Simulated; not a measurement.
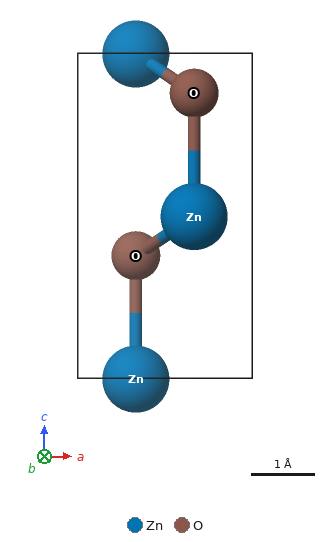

The structure (ball-and-stick view of the cell of the calculation, along the b axis).

## ZnO: Wannier-function calculation

- system: ZnO (P6₃mc, 4 atoms in the cell)
- method: DFT, PBE, plane waves, PAW

The structure was built on a prototype by a generator. The run did not end well. The geometry comes from this level: r2SCAN.

### Output
```
scf.n_extra_bands = 10 over 18 filled bands (N_el = 36.0): the run solves 28 bands
Engine: dft, aarch64-unknown-linux-gnu
Pseudopotentials: kind: paw
Pseudopotential: Zn, paw, valence charge 12, recommended cutoff 420 eV (normal), Zn.paw
Pseudopotential: O, paw, valence charge 6, recommended cutoff 420 eV (normal), O.paw
Functional definition: PBE
  parameter kappa = 0.804
  parameter beta = 0.06672455060314922
  exchange = pbe_x(kappa = kappa, mu = beta*pi^2/3)
  correlation = pbe_c(beta = beta)
Crystal: 4 atoms, lattice volume = 47.238 Å³
Basis set: ecut = 420 eV, 941 PW (Γ)
Bands: 28, of which v1, the nominal top of the filled ones, is band 18 counted from 1 (17 counted from 0)
Symmetry: 12 space group operations
Space group: P63mc (ITA 186), of the structure as read, at distance tolerance 3.6e-5 Å
k-points: 36 of 324 (time reversal used)
Non-local potential: Zn, projectors of the file, l = 0: 2, l = 1: 2, l = 2: 3, l = 3: 1
Non-local potential: O, projectors of the file, l = 0: 2, l = 1: 2, l = 2: 1
PAW form: soft (Blöchl's): semilocal exchange-correlation on the pseudo side does not see the compensation charge
PAW one-centre angular grid: Zn, 590 points (default); XC on 64 Gauss nodes
PAW one-centre angular grid: O, 110 points (default); XC on 64 Gauss nodes
Initial density: superposition of atomic densities (neutral atoms: chi_scale 0, normalization atom), corrected by the library's trained network
Initial wavefunctions: pseudopotential atomic-orbital guess
Functional: x = pbe(κ = 0.804, μ = 0.2195149727645171), c = pbe(β = 0.06672455060314922)
SCF iter   1: F=—  HF=-7773.654067 eV  |F-HF|=—  |Δ(HF+E_count)|=         —  Δρ=6.85e-4  dr2=6.94e-5  ethr=1.77e-3  ⟨swp⟩=5.3  Hψ=3878  notcnv=0  defer=280
preconditioner: auto → Resta (q_TF=auto, 2.608 Å⁻¹)  ε∞=4.7  [insulator: Δε(μ)=0.810 eV  Ē_g=16.785 eV  n_scr=22 (ndim 8)  ℏωp=32.4 eV  f_vac=0.033  ε∞_Penn≈4.7]
SCF iter   2: F=—  HF=-7773.654974 eV  |F-HF|=—  |Δ(HF+E_count)|=   9.07e-4  Δρ=4.04e-4  dr2=2.45e-5  ethr=1.93e-7  ⟨swp⟩=3.0  Hψ=2315  notcnv=0  defer=286
SCF iter   3: F=—  HF=-7773.655053 eV  |F-HF|=—  |Δ(HF+E_count)|=   7.94e-5  Δρ=2.30e-4  dr2=1.05e-5  ethr=6.81e-8  ⟨swp⟩=2.0  Hψ=1496  notcnv=0  defer=286
SCF iter   4: F=—  HF=-7773.655092 eV  |F-HF|=—  |Δ(HF+E_count)|=   3.85e-5  Δρ=9.78e-5  dr2=2.21e-6  ethr=2.91e-8  ⟨swp⟩=2.0  Hψ=1478  notcnv=0  defer=286
SCF iter   5: F=—  HF=-7773.655098 eV  |F-HF|=—  |Δ(HF+E_count)|=   6.14e-6  Δρ=2.48e-5  dr2=1.92e-7  ethr=6.14e-9  ⟨swp⟩=2.0  Hψ=1496  notcnv=0  defer=286
SCF iter   6: F=-7773.655098 eV  HF=-7773.655098 eV  |F-HF|=5.84e-8  |Δ(HF+E_count)|=   3.48e-7  Δρ=1.11e-5  dr2=4.30e-8  ethr=2.78e-10  ⟨swp⟩=7.9  Hψ=5001  notcnv=0
SCF 1 converged in 6 iterations: F = -7773.655098 eV  dr2 = 4.30e-8
  greatest PAW one-centre occupation: 0.987 electrons in one spin orbital (limit 2), on the Zn atom at site 1 (counted from 0), in its partial waves of l = 2
```

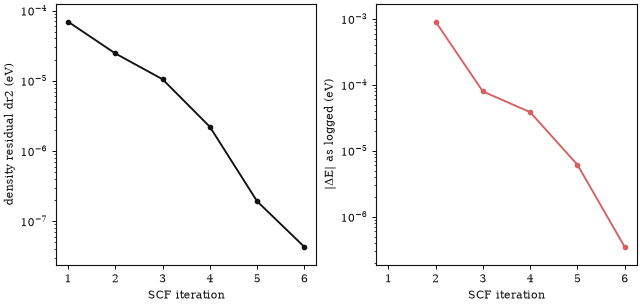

Convergence of the self-consistent field: density residual dr2 and size of the energy change against the SCF iteration. The residual falls at every step. The field converged; the run failed or was cut off later.

```
NSCF: frozen V_eff on 93 k-points
NSCF: frozen V_eff on 24 k-points
the Wannier pass solved 24 of the 144 points of its mesh, and has the states at the others by symmetry: states obtained by the crystal's operations at points that were solved too leave a residual of 4.31e-13 eV (read by the count's bands and the next), within 6.67e-6 eV
SCF converged after 6 iterations
Free energy (F): -7773.655098 eV
Harris-Foulkes:  -7773.655098 eV  (|F-HF|=5.84e-8)
Internal energy: -7773.655098 eV  (E = F + TS)
E sigma→0 (E₀):  -7773.655098 eV
Fermi energy:    7.343475 eV
--- Per-component energies (eV) ---
  E_band       = 68.841261
  E_kinetic    = 612.400527
  E_local      = -3991.620085  (includes V_loc(G=0)·N_el)
  E_nonlocal   = 1335.456641
  E_hartree    = 1641.067633
  E_xc         = -420.214259
  E_vxc        = -290.212826  (∫ρ·V_xc dr)
  E_paw        = -3980.485464  (= ΣΔE_a)
  E_vpaw       = -879.320252  (= ΣTr[D̂ρ^β])
  E_aug_tail   = 0.004192  (compensation charges beyond the density's cutoff)
  E_ewald      = -2970.264283
  E_smearing   = -0.000000  (= −TS)
  E_closure    = -0.000000  (closes the sum)
  Σ components = -7773.655098   (vs F -7773.655098, Δ=0.00e0)
--- Band table (eV; the first three rows and the last of 36) ---
  k-point 0: bands = ["-10.7978", "-10.0616", "1.5980", "1.5980", "1.6515", "1.6607", "1.7919", "1.7919", "2.7999", "2.7999", "3.0130", "3.0130", "3.2925", "6.5434", "6.5434", "7.2509", "7.3435", "7.3435", "8.1515", "12.6094", "15.5776", "20.3008", "20.3008", "21.4064", "21.5680", "21.5680", "23.9122", "25.5836"]
  k-point 1: bands = ["-10.6952", "-10.1748", "1.4664", "1.5439", "1.6141", "1.6141", "1.7500", "1.7500", "2.8417", "2.8417", "2.9937", "2.9937", "3.9177", "6.3045", "6.6627", "6.6627", "7.2287", "7.2287", "9.2849", "12.0872", "16.0561", "19.6789", "20.3227", "20.3227", "21.1704", "21.1704", "24.5615", "26.2241"]
  k-point 2: bands = ["-10.4403", "-10.4403", "1.3893", "1.3893", "1.6694", "1.6694", "1.6694", "1.6694", "2.9286", "2.9286", "2.9286", "2.9286", "5.0919", "5.0919", "6.9477", "6.9477", "6.9477", "6.9477", "10.8210", "10.8210", "17.4544", "17.4544", "20.5821", "20.5821", "20.5821", "20.5821", "25.6289", "25.6289"]
  k-point 35: bands = ["-9.9207", "-9.9207", "1.5767", "1.5767", "1.8092", "1.8092", "2.3706", "2.3706", "2.8059", "2.8059", "3.3360", "3.3360", "3.6163", "3.6163", "4.6307", "4.6307", "6.0844", "6.0844", "15.3760", "15.3760", "15.3848", "15.3848", "16.2325", "16.2325", "23.0444", "23.0444", "23.4001", "23.4001"]
WARN: one of the run's output files is refused, and neither it nor the files that depend on it are written in full: [file] frozen window holds 11 > num_wann = 10 bands at ik = 0 (ik counts from 0, the k-points of the .win, .mmn and .eig files from 1)
Error: [file] frozen window holds 11 > num_wann = 10 bands at ik = 0 (ik counts from 0, the k-points of the .win, .mmn and .eig files from 1)
```

This output came from the following input.

### Input file
```yaml
crystal:
  lattice:
    - [3.2353408641, 1.0e-10, 0.0]
    - [-1.6176704321, 2.8018873782, 0.0]
    - [0.0, 0.0, 5.2109518316]
  atoms:
    - { symbol: Zn, position: [0.3333333333, 0.6666666667, -0.0023477534] }
    - { symbol: Zn, position: [0.6666666667, 0.3333333333, 0.4976522466] }
    - { symbol: O, position: [0.3333333333, 0.6666666667, 0.3773477534] }
    - { symbol: O, position: [0.6666666667, 0.3333333333, 0.8773477534] }
kpoints:
  mp_grid: { grid: [9, 9, 4] }
  band_path:
    path:
      - [[0.0, 0.0, 0.0], [0.5, 3.269960524431e-17, 0.0], [0.3333333333333, 0.3333333333333, 0.0], [0.0, 0.0, 0.0], [0.0, 0.0, 0.5], [0.5, 3.269960524431e-17, 0.5], [0.3333333333333, 0.3333333333333, 0.5], [0.0, 0.0, 0.5]]
      - [[0.5, 3.269960524431e-17, 0.5], [0.5, 3.269960524431e-17, 0.0]]
      - [[0.3333333333333, 0.3333333333333, 0.5], [0.3333333333333, 0.3333333333333, 0.0]]
    npoints: 10
hamiltonian:
  xc: pbe
scf:
  occupations: { method: fixed }
  n_extra_bands: 10
output:
  forces: false
  stress: false
  eigenvalues: true
  wannier:
    kmesh: [6, 6, 4]
    projections: [{ species: Zn, l: d, shell: 3 }]
    minimise: true
    write_hr: true
    conv_tol: 1.0e-08
    max_iter: 1000
    disentanglement: { window: [-14.68, 16.19], frozen_window: [2.4, 10.44] }
```

Run as:
```bash
dft run input.yaml --threads 4 --pin off --max-ram 3686MiB --backend cpu --events-out ev --progress --plain --runs-dir out
```

### What the run reported

```json
{"quantity": "outcome", "value": "ended with an error"}
{"quantity": "space group (tolerance 0.01 Å)", "value": "P6₃mc (186)"}
{"quantity": "electrons treated", "value": "36"}
{"quantity": "free energy", "value": "−7773.6551 eV"}
{"quantity": "Fermi energy", "value": "7.343 eV"}
{"quantity": "gap on the k-point mesh", "value": "0.81 eV"}
{"quantity": "hardware", "value": "4 threads of Arm Neoverse N1, 98 GiB of memory available, shared host"}
{"quantity": "wall time", "value": "6.3 s (CPU time 22 s)"}
{"quantity": "peak memory", "value": "0.37 GiB"}
```

Settings chosen away from the usual ones: windows. The run ended with an error: “[file] frozen window holds 11 > num_wann = 10 bands at ik = 0 (ik counts from 0, the k-points of the .win, .mmn and .eig files from 1) This follows from what the deck asks for and what the run produced, so resuming [file]”
